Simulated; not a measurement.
# SnNH$_{4}$Cl$_{3}$O: geometry relaxation (part 1 of 2)

- system: SnNH$_{4}$Cl$_{3}$O
- method: RKS B3LYP-D4/def2-SVP

The input holds or restrains some coordinates. It belongs to a series of runs on one base structure; here: pulled along the bonds that form and break, towards end A.

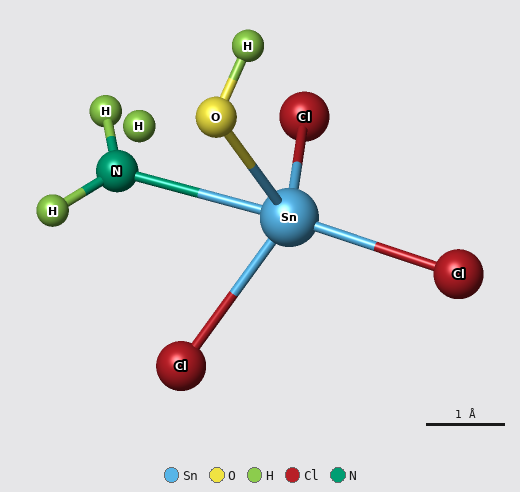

*The structure as given in the input (ball-and-stick view, seen at a tilt). Sticks mark near contacts.*

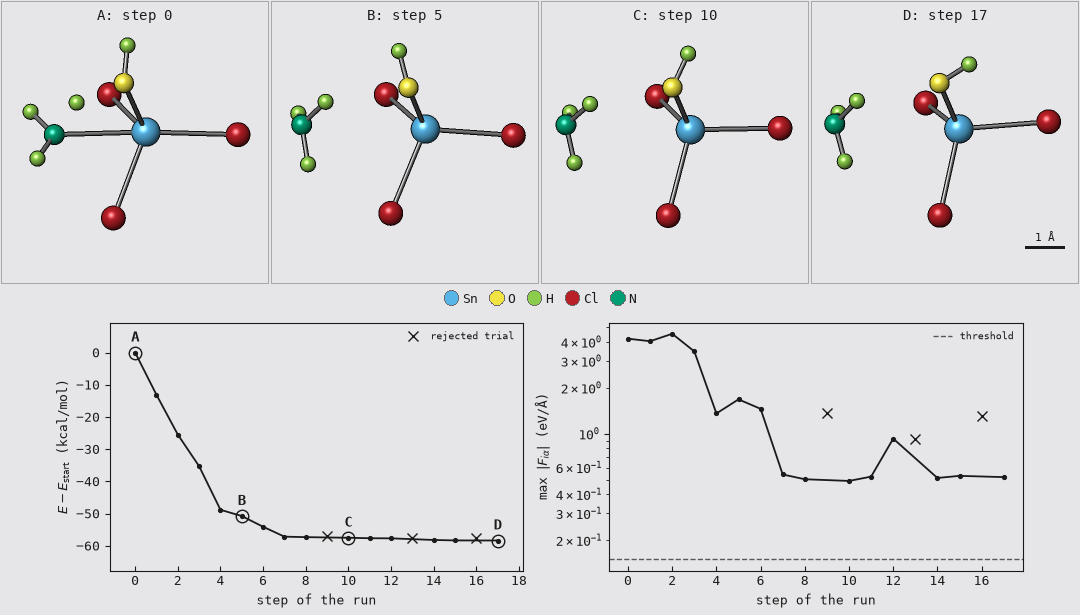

*Frames of the restrained relaxation (ball-and-stick view, seen at a tilt) above the curves, on which the letters mark them (the first geometry is step 0 here and step 1 in the log).*

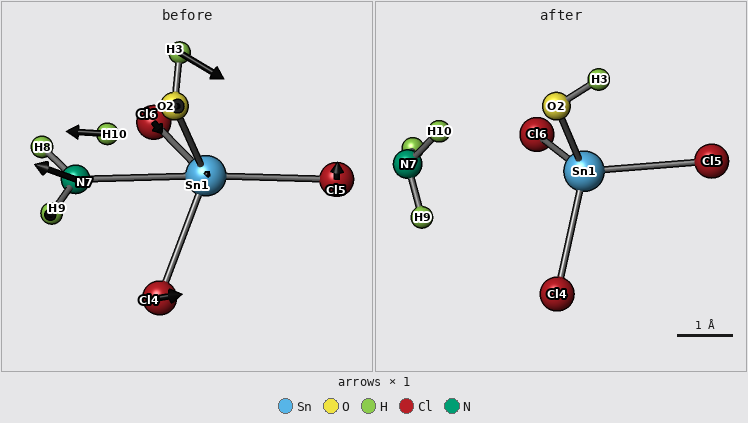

*Before (left) and after (right) the restrained relaxation, at one scale (ball-and-stick view, seen at a tilt). The black arrows give the displacements, at true length.*

H3 moves most after the best rigid fit: 0.98 Å. By element the largest moves are H 0.98 Å, N 0.90 Å, Cl 0.46 Å, O 0.39 Å, Sn 0.11 Å. Among the contacts that change: Sn1–N7 2.400 → 3.296 Å, N7–H10 1.472 → 1.036 Å, Sn1–O2 2.310 → 1.968 Å, Sn1–Cl4 2.410 → 2.342 Å. New bonds form: N7–H10 (1.47 → 1.04 Å). Bonds break: Sn1–N7 (2.40 → 3.30 Å). Among the angles that change: H8–N7–H9 120.0° → 110.4°, O2–Sn1–Cl5 109.5° → 104.6°, O2–Sn1–Cl4 109.4° → 113.0°. After 17 geometry steps the energy has fallen by 58.4 kcal/mol. The largest force component goes from 4.2 to 0.52 eV/Å. The line search rejected the trial steps at points 9, 13, 16 (counted from 0) and went back. (Atoms are counted from 1 in the order of the input.)

These pictures come from the run below.

**Input**
```yaml
crystal:
  periodic: [false, false, false]
  atoms:
    - { symbol: Sn, position_ang: [0.0, 0.0, 0.0] }
    - { symbol: O, position_ang: [0.0, 0.0, 2.31] }
    - { symbol: H, position_ang: [-0.9095, -0.2814, 2.6471] }
    - { symbol: Cl, position_ang: [2.2726, 0.0, -0.8025] }
    - { symbol: Cl, position_ang: [-1.1351, 1.9666, -0.8025] }
    - { symbol: Cl, position_ang: [-1.1351, -1.9666, -0.8025] }
    - { symbol: "N", position_ang: [1.2526, -1.9022, 0.7568] }
    - { symbol: H, position_ang: [0.8135, -2.8668, 0.7399] }
    - { symbol: H, position_ang: [2.245, -1.7777, 1.1079] }
    - { symbol: H, position_ang: [0.7553, -1.1469, 1.918] }
basis:
  gaussian: { orbitals: def2-SVP }
hamiltonian:
  xc: b3lyp
  dispersion: d4
relax:
  f_tol: 0.15
  max_steps: 25
  restrain:
    - { distance: [0, 6], at: 3.3, k: 30.0 }
    - { distance: [9, 1], at: 2.21, k: 30.0 }
    - { distance: [0, 1], at: 1.96, k: 30.0 }
    - { distance: [9, 6], at: 1.06, k: 30.0 }
```

Launch command:
```bash
dft run input.yaml --threads 4 --pin off --max-ram 5120MiB --backend cpu --events-out ev --progress --plain --runs-dir out
```

**What the program printed**
```
The last accepted step is kept in [file] (removed where the run ends without a failure and the disk answers)
Engine: dft, x86_64-unknown-linux-gnu
Functional definition: B3LYP
  parameter a0 = 0.2
  parameter ax = 0.72
  parameter ac = 0.81
  exchange = (1 - a0 - ax)*slater_x + ax*b88_x + a0*exact_x
  correlation = (1 - ac)*vwn_rpa_c + ac*lyp_c
1401 factors; integrals over basis functions are off by at most 2.7e-4 eV
mean field evaluation 1: about -46981.0292 eV, gradient 7.0e1 eV
mean field evaluation 2: about -46922.1842 eV, gradient 1.5e2 eV
mean field evaluation 4: about -46990.9898 eV, gradient 1.1e1 eV
mean field evaluation 8: about -46991.3300 eV, gradient 7.9e-2 eV
mean field evaluation 16: about -46991.3767 eV, gradient 3.1e-4 eV
mean field -46991.37666948 eV, -1726.9012407041 hartree, gradient 7.0e-5 eV, S^2 0.000000; 0 other end points of the search recorded, 0 dependent functions left out
the calculation of the forces begins
reference -46991.37694654 eV, -1726.9012508862 hartree; 46, 46 occupied and 82, 82 virtual orbitals, 1401 factors
relax step   1: F+E_penalty+E_count = -46991.93598245 eV  Δ(F+E_penalty+E_count) = +0.000e0 eV  max|allowed force component| = 4.198e0 eV/Å  E_restraint = 25.70050964 eV  max|allowed force component, restraints' pulls added| = 2.664e1 eV/Å  Δτ_max = 0.0000 Å  (31 SCF iters, accepted)
  distance Sn 0 - N 6 = 2.4000 Å
  distance H 9 - O 1 = 1.4281 Å
  distance Sn 0 - O 1 = 2.3100 Å
  distance H 9 - N 6 = 1.4718 Å
these checks for a lower state are left out or cut short: starts, cluster_reference, orbital_swaps, neighbouring_geometries, increment
1401 factors; integrals over basis functions are off by at most 4.5e-4 eV
mean field -46991.96142992 eV, -1726.9227302539 hartree, gradient 1.7e-5 eV, S^2 0.000000; 0 other end points of the search recorded, 0 dependent functions left out
[... from here on the field's lines of each further geometry are left out, up to the last ...]
relax step   2: F+E_penalty+E_count = -46992.50499428 eV  Δ(F+E_penalty+E_count) = -5.690e-1 eV  max|allowed force component| = 4.041e0 eV/Å  E_restraint = 10.87908698 eV  max|allowed force component, restraints' pulls added| = 1.830e1 eV/Å  Δτ_max = 0.1950 Å  (38 SCF iters, accepted)
relax step   3: F+E_penalty+E_count = -46993.04038146 eV  Δ(F+E_penalty+E_count) = -5.354e-1 eV  max|allowed force component| = 4.522e0 eV/Å  E_restraint = 3.34349662 eV  max|allowed force component, restraints' pulls added| = 6.904e0 eV/Å  Δτ_max = 0.1948 Å  (35 SCF iters, accepted)
relax step   4: F+E_penalty+E_count = -46993.46686827 eV  Δ(F+E_penalty+E_count) = -4.265e-1 eV  max|allowed force component| = 3.465e0 eV/Å  E_restraint = 0.53043547 eV  max|allowed force component, restraints' pulls added| = 3.034e0 eV/Å  Δτ_max = 0.1947 Å  (32 SCF iters, accepted)
relax step   5: F+E_penalty+E_count = -46994.05352259 eV  Δ(F+E_penalty+E_count) = -5.867e-1 eV  max|allowed force component| = 1.357e0 eV/Å  E_restraint = 0.04133060 eV  max|allowed force component, restraints' pulls added| = 1.214e0 eV/Å  Δτ_max = 0.1971 Å  (32 SCF iters, accepted)
relax step   6: F+E_penalty+E_count = -46994.13741422 eV  Δ(F+E_penalty+E_count) = -8.389e-2 eV  max|allowed force component| = 1.679e0 eV/Å  E_restraint = 0.02547151 eV  max|allowed force component, restraints' pulls added| = 1.679e0 eV/Å  Δτ_max = 0.1954 Å  (31 SCF iters, accepted)
relax step   7: F+E_penalty+E_count = -46994.28179422 eV  Δ(F+E_penalty+E_count) = -1.444e-1 eV  max|allowed force component| = 1.456e0 eV/Å  E_restraint = 0.00318815 eV  max|allowed force component, restraints' pulls added| = 1.476e0 eV/Å  Δτ_max = 0.1943 Å  (31 SCF iters, accepted)
relax step   8: F+E_penalty+E_count = -46994.41523244 eV  Δ(F+E_penalty+E_count) = -1.334e-1 eV  max|allowed force component| = 5.402e-1 eV/Å  E_restraint = 0.01216005 eV  max|allowed force component, restraints' pulls added| = 1.572e-1 eV/Å  Δτ_max = 0.2000 Å  (30 SCF iters, accepted)
relax step   9: F+E_penalty+E_count = -46994.42156634 eV  Δ(F+E_penalty+E_count) = -6.334e-3 eV  max|allowed force component| = 5.026e-1 eV/Å  E_restraint = 0.01114460 eV  max|allowed force component, restraints' pulls added| = 1.841e-1 eV/Å  Δτ_max = 0.0770 Å  (30 SCF iters, accepted)
relax step  10: F+E_penalty+E_count = -46994.41107072 eV  Δ(F+E_penalty+E_count) = +1.050e-2 eV  max|allowed force component| = 1.370e0 eV/Å  E_restraint = 0.00874309 eV  max|allowed force component, restraints' pulls added| = 1.380e0 eV/Å  Δτ_max = 0.1953 Å  (29 SCF iters, rejected (line search))
relax step  11: F+E_penalty+E_count = -46994.42997639 eV  Δ(F+E_penalty+E_count) = -8.410e-3 eV  max|allowed force component| = 4.899e-1 eV/Å  E_restraint = 0.01037722 eV  max|allowed force component, restraints' pulls added| = 5.170e-2 eV/Å  Δτ_max = 0.0976 Å  (31 SCF iters, accepted)
relax step  12: F+E_penalty+E_count = -46994.43625538 eV  Δ(F+E_penalty+E_count) = -6.279e-3 eV  max|allowed force component| = 5.228e-1 eV/Å  E_restraint = 0.00940850 eV  max|allowed force component, restraints' pulls added| = 3.819e-1 eV/Å  Δτ_max = 0.0980 Å  (31 SCF iters, accepted)
relax step  13: F+E_penalty+E_count = -46994.43785944 eV  Δ(F+E_penalty+E_count) = -1.604e-3 eV  max|allowed force component| = 9.280e-1 eV/Å  E_restraint = 0.00911396 eV  max|allowed force component, restraints' pulls added| = 9.183e-1 eV/Å  Δτ_max = 0.1465 Å  (31 SCF iters, accepted)
relax step  14: F+E_penalty+E_count = -46994.43089416 eV  Δ(F+E_penalty+E_count) = +6.965e-3 eV  max|allowed force component| = 9.282e-1 eV/Å  E_restraint = 0.00720076 eV  max|allowed force component, restraints' pulls added| = 4.895e-1 eV/Å  Δτ_max = 0.1975 Å  (31 SCF iters, rejected (line search))
relax step  15: F+E_penalty+E_count = -46994.45969202 eV  Δ(F+E_penalty+E_count) = -2.183e-2 eV  max|allowed force component| = 5.124e-1 eV/Å  E_restraint = 0.01009735 eV  max|allowed force component, restraints' pulls added| = 1.541e-1 eV/Å  Δτ_max = 0.0988 Å  (30 SCF iters, accepted)
relax step  16: F+E_penalty+E_count = -46994.46581036 eV  Δ(F+E_penalty+E_count) = -6.118e-3 eV  max|allowed force component| = 5.290e-1 eV/Å  E_restraint = 0.00997965 eV  max|allowed force component, restraints' pulls added| = 7.826e-2 eV/Å  Δτ_max = 0.1000 Å  (30 SCF iters, accepted)
relax step  17: F+E_penalty+E_count = -46994.43543001 eV  Δ(F+E_penalty+E_count) = +3.038e-2 eV  max|allowed force component| = 1.316e0 eV/Å  E_restraint = 0.01014998 eV  max|allowed force component, restraints' pulls added| = 1.311e0 eV/Å  Δτ_max = 0.1428 Å  (30 SCF iters, rejected (line search))
the calculation of the forces begins
reference -46993.93547016 eV, -1726.9952748949 hartree; 46, 46 occupied and 82, 82 virtual orbitals, 1401 factors
relax step  18: F+E_penalty+E_count = -46994.46700210 eV  Δ(F+E_penalty+E_count) = -1.192e-3 eV  max|allowed force component| = 5.190e-1 eV/Å  E_restraint = 0.01010060 eV  max|allowed force component, restraints' pulls added| = 9.059e-2 eV/Å  Δτ_max = 0.0361 Å  (31 SCF iters, accepted)
  distance Sn 0 - N 6 = 3.2960 Å
  distance H 9 - O 1 = 2.2094 Å
  distance Sn 0 - O 1 = 1.9683 Å
  distance H 9 - N 6 = 1.0357 Å
1401 factors; integrals over basis functions are off by at most 5.2e-4 eV
mean field -46993.93519361 eV, -1726.9952647317 hartree, gradient 1.5e-5 eV, S^2 0.000000; 1 other end points of the search recorded, 0 dependent functions left out
the calculation of the forces begins
reference -46993.93547016 eV, -1726.9952748949 hartree; 46, 46 occupied and 82, 82 virtual orbitals, 1401 factors
Total energy: -46994.46727865 eV, -1727.0148184965 hartree
Atom 0 at    -0.108434     0.038101     0.019662 Å, force     0.074478    -0.097032    -0.192744 eV/Å
Atom 1 at    -0.219146    -0.043129     1.983132 Å, force    -0.093537     0.056029     0.285667 eV/Å
Atom 2 at    -0.832914     0.632043     2.322591 Å, force     0.083958    -0.070823    -0.035805 eV/Å
Atom 3 at     2.067035     0.422638    -0.759113 Å, force    -0.000060     0.000452     0.001818 eV/Å
Atom 4 at    -1.399550     1.910117    -0.569910 Å, force    -0.005971     0.004229    -0.005677 eV/Å
Atom 5 at    -1.069408    -1.817712    -1.043050 Å, force     0.003504     0.006961     0.000872 eV/Å
Atom 6 at     1.546691    -2.455917     1.399450 Å, force    -0.406017     0.518969     0.422328 eV/Å
Atom 7 at     0.885511    -2.892119     0.761743 Å, force     0.000876     0.004317    -0.000011 eV/Å
Atom 8 at     2.238747    -1.920366     0.881444 Å, force     0.001220    -0.003139     0.001676 eV/Å
Atom 9 at     1.050769    -1.848655     2.076251 Å, force     0.341550    -0.419962    -0.478125 eV/Å
Dipole moment:    -0.206140     0.234615     0.113720 e Å
```

**Trajectory as extended XYZ (Å, eV, eV/Å), 18 frames, from step=1 to step=18**
```
10
Properties=species:S:1:pos:R:3:forces:R:3 step=1 energy=-46991.93598
Sn    0.0000    0.0000    0.0000    1.3337  -1.7422   0.7660
O     0.0000    0.0000    2.3100   -1.0971  -0.6560  -1.5429
H    -0.9095   -0.2814    2.6471    1.4308   0.4201  -0.5761
Cl    2.2726    0.0000   -0.8025   -0.1317   1.7721  -0.7664
Cl   -1.1351    1.9666   -0.8025    0.3379  -0.6494   0.4457
Cl   -1.1351   -1.9666   -0.8025   -0.7783   0.7824  -0.2275
N     1.2526   -1.9022    0.7568   -1.0565   1.2193   4.1981
H     0.8135   -2.8668    0.7399    1.0469   1.2667   0.4049
H     2.2450   -1.7777    1.1079   -1.2226  -0.9480  -0.9980
H     0.7553   -1.1469    1.9180    0.1369  -1.4649  -1.7038
10
Properties=species:S:1:pos:R:3:forces:R:3 step=2 energy=-46992.50499
Sn   -0.0848    0.1317    0.0265    2.1955  -3.5331   1.4118
O    -0.0724    0.1002    2.2368   -0.9529  -0.1799  -1.4027
H    -0.9050   -0.2776    2.6442    0.9175   0.5742  -0.8259
Cl    2.2622    0.0221   -0.8081   -1.0438   1.3496  -0.1649
Cl   -1.1380    1.9706   -0.8013   -0.5075   0.8518  -0.2579
Cl   -1.1421   -1.9503   -0.8025   -0.2783   1.2685   0.1072
N     1.3046   -1.9953    0.8874   -2.8627   4.0411   3.9547
H     0.8240   -2.8846    0.7508    0.8214  -0.1133   0.4662
H     2.2669   -1.7973    1.1119    0.7160  -1.2548  -0.5474
H     0.8440   -1.2944    1.8265    0.9949  -3.0039  -2.7410
```

Timing: the B3LYP-D4/def2-SVP relaxation behind this (10 atoms in its input) needed 33 s on 4 threads of Intel Xeon 6975P-C (Granite Rapids), with a peak memory of 0.4 GiB. The host was shared, so the time is rough. The program was a development build.
